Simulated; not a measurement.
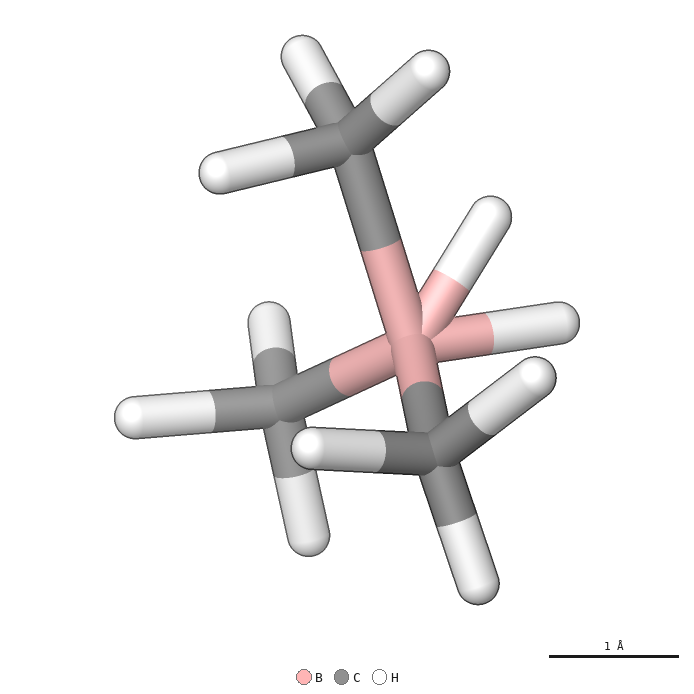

The picture shows the input geometry.

Input:

```yaml
crystal:
  periodic: [false, false, false]
  atoms:
    - {symbol: B, position_ang: [-0.036532, 0.408364, 0.019127]}
    - {symbol: C, position_ang: [1.174818, -0.684512, 0.514154]}
    - {symbol: C, position_ang: [-0.228602, 0.323111, -1.563479]}
    - {symbol: C, position_ang: [-1.274737, 0.120034, 1.007822]}
    - {symbol: H, position_ang: [1.019794, 0.670527, 0.471633]}
    - {symbol: H, position_ang: [0.470924, 1.527862, 0.269881]}
    - {symbol: H, position_ang: [0.671095, -1.659068, 0.198264]}
    - {symbol: H, position_ang: [2.164186, -0.623147, -0.027064]}
    - {symbol: H, position_ang: [1.314773, -0.923480, 1.543218]}
    - {symbol: H, position_ang: [-0.963614, 1.014214, -1.942268]}
    - {symbol: H, position_ang: [-0.408679, -0.774771, -1.913796]}
    - {symbol: H, position_ang: [0.860646, 0.525054, -2.079059]}
    - {symbol: H, position_ang: [-1.730328, -0.987583, 0.838621]}
    - {symbol: H, position_ang: [-1.033890, 0.137415, 1.994673]}
    - {symbol: H, position_ang: [-2.110670, 0.763339, 0.766714]}
basis:
  gaussian: {orbitals: def2-SVP}
hamiltonian: {xc: {name: revPBE}, dispersion: d4}
saddle:
  f_tol: 0.1
  max_steps: 40
  mode_guess:
    - [-0.1339, 0.3694, -0.0328]
    - [0.1286, 0.1376, 0.0642]
    - [-0.0103, -0.0294, -0.0132]
    - [-0.0152, -0.0302, -0.0017]
    - [0.2240, -0.7574, 0.0456]
    - [-0.2294, 0.1341, -0.0892]
    - [-0.0834, 0.2700, -0.0174]
    - [0.0787, -0.0003, 0.0123]
    - [0.0637, -0.0020, 0.0481]
    - [0.0185, -0.0078, -0.0299]
    - [-0.0225, -0.0217, 0.0068]
    - [-0.0040, -0.0160, 0.0076]
    - [-0.0097, -0.0198, -0.0238]
    - [0.0034, -0.0151, -0.0096]
    - [-0.0084, -0.0116, 0.0329]
```

It was started with:

```sh
dft run in.yaml --threads 4 --pin off --events-out ev --progress --plain --max-ram 9574MiB
```

Result (its end):

```
mean field -3961.61561116 eV, -145.5866884308 hartree, gradient 1.7e-5 eV, S^2 0.000000; 1 other end points of the search recorded, 0 dependent functions left out
the calculation of the forces begins
reference -3961.61565305 eV, -145.5866899699 hartree; 17, 17 occupied and 94, 94 virtual orbitals, 1266 factors
saddle step   9: F+E_penalty+E_count = -3962.46717994 eV  max|allowed force component| = 1.433e-2 eV/Å  curvature = -6.4001 eV/Å² (error put at 0.0041; -6.4041 at half of saddle.amplitude)  mode residual = 3.48e-1 eV/Å²  Δτ_max = 0.0350 Å  (1 rotations, 104 force calls, 1383 SCF iters)  order check (unasked): positive, curvature across the mode = +0.1947 eV/Å²; +0.0868 less its residual, +0.0867 less it at half of saddle.amplitude; error put at 0.0001 (96 force calls)  cluster: 3 rotations left out, max|force component along them| = 3.120e-9 eV/Å
Total energy: -3962.46722182 eV, -145.6179845452 hartree
Atom 0 at    -0.067862     0.349398     0.009562 Å, force    -0.000250     0.001138     0.000021 eV/Å
Atom 1 at     1.252031    -0.756874     0.512945 Å, force     0.004370    -0.008495     0.002164 eV/Å
Atom 2 at    -0.176460     0.301922    -1.592469 Å, force    -0.000943     0.000948    -0.004366 eV/Å
Atom 3 at    -1.332139     0.086772     0.965183 Å, force     0.000141     0.000065    -0.000127 eV/Å
Atom 4 at     1.059986     0.676606     0.546660 Å, force    -0.000974    -0.000399    -0.000651 eV/Å
Atom 5 at     0.418573     1.539824     0.329346 Å, force     0.000492    -0.001841     0.000417 eV/Å
Atom 6 at     0.724516    -1.676780     0.193180 Å, force     0.008772     0.011985     0.005496 eV/Å
Atom 7 at     2.206057    -0.702075    -0.049594 Å, force    -0.011444    -0.002397     0.007335 eV/Å
Atom 8 at     1.456015    -0.844497     1.599349 Å, force    -0.001643    -0.000099    -0.014333 eV/Å
Atom 9 at    -0.928244     1.026644    -1.969890 Å, force     0.004576    -0.004091     0.001744 eV/Å
Atom 10 at    -0.510128    -0.706848    -1.922118 Å, force     0.002193     0.004107     0.000893 eV/Å
Atom 11 at     0.780501     0.515209    -2.113717 Å, force    -0.005672    -0.000870     0.001810 eV/Å
Atom 12 at    -1.732878    -0.936802     0.794900 Å, force    -0.000023     0.000316     0.000117 eV/Å
Atom 13 at    -1.101512     0.170470     2.047940 Å, force     0.000280    -0.000777    -0.000124 eV/Å
Atom 14 at    -2.159274     0.794390     0.747166 Å, force     0.000126     0.000409    -0.000395 eV/Å
Dipole moment:     0.278134    -0.057084     0.120811 e Å
```

Self-consistency was reached.

A run of the calculation behind this (15 atoms in its input) took 84 s (wall time) on 4 threads of Arm Neoverse V2. The host was shared, and the program was a development build.
